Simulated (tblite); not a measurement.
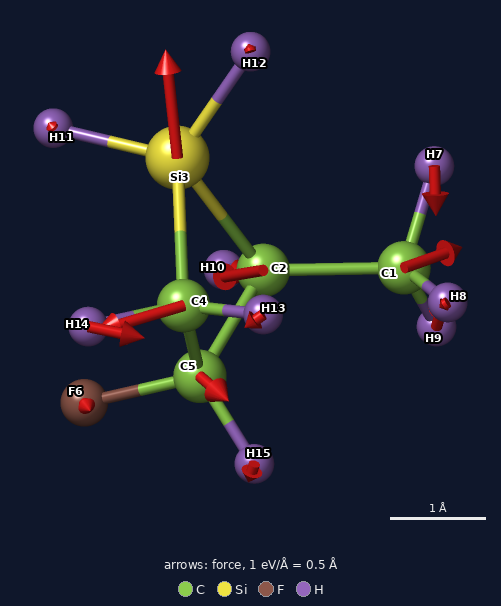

Starting geometry of C4H9FSi with the computed forces as red arrows. Style: ball-and-stick. Shown at a tilt.

The calculation used GFN2-xTB geometry optimisation, gas phase in tblite. 

> What follows when this structure is relaxed?

It isn't relaxed: the largest force vector, on Si3, is 2.36 eV/Å. The final displacements have little in common with the starting forces (cosine between the two patterns 0.09). Over 109 geometry steps the energy falls by 0.555 eV. The atom that moves furthest after the best rigid fit is H13 (1.24 Å). Largest moves by element: H 1.24 Å, F 1.18 Å, C 0.52 Å, Si 0.33 Å. Among the contacts that change: C2–Si3 1.848 → 1.921 Å, Si3–C4 1.856 → 1.911 Å, C1–C2 1.482 → 1.520 Å, C1–H7 1.124 → 1.088 Å. Bond angles that change, for instance: C2–Si3–H11 110.5° → 117.7°, H13–C4–H14 114.6° → 107.7°, H11–Si3–H12 116.9° → 112.3°. Groups turn about C4–C5 by about 45°, C2–C5 by about 45°, Si3–C4 by about 40°.

Cost: the GFN2-xTB geometry optimisation behind this (15 atoms in its input) took 0.64 s of wall time on one thread of Arm Neoverse V1, with a peak memory of 0.18 GiB. The host was shared, so the time is rough.
